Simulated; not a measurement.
# W/ZnO/TaN, plane by plane

A film of ZnO between W and TaN, with empty space beyond the electrodes. The atoms were relaxed with PBE.

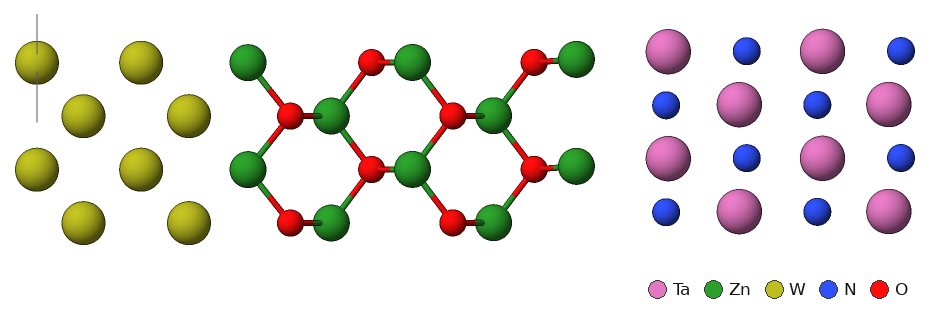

ZnO has the zinc-blende structure here. Left to right the picture shows four planes of W, nine planes that each hold Zn or O, and four planes of TaN. From its first to its last plane the ZnO film measures 9.73 Å. Next to it the electrodes' nearest planes stand 1.75 Å away on the left and 2.69 Å on the right. To share one net in the plane, the materials are stretched (+) or compressed (−) along the interface: ZnO by −3.2 % and TaN by +1.4 %.

| plane | atoms | distance to the next (Å) |
| --- | --- | --- |
| 1 | 1 W | 1.38 |
| 2 | 1 W | 1.71 |
| 3 | 1 W | 1.42 |
| 4 | 1 W | 1.75 |
| 5 | 1 Zn | 1.26 |
| 6 | 1 O | 1.21 |
| 7 | 1 Zn | 1.19 |
| 8 | 1 O | 1.21 |
| 9 | 1 Zn | 1.20 |
| 10 | 1 O | 1.21 |
| 11 | 1 Zn | 1.20 |
| 12 | 1 O | 1.25 |
| 13 | 1 Zn | 2.69 |
| 14 | 1 N and 1 Ta | 2.25 |
| 15 | 1 N and 1 Ta | 2.28 |
| 16 | 1 N and 1 Ta | 2.22 |
| 17 | 1 N and 1 Ta |  |

Run time: 15 min on 4 threads of Arm Neoverse V1, shared host (relaxation of atoms, PBE, Ta4Zn5W4N4O4, 21 atoms, k-mesh 8×8×1, cutoff 420 eV).
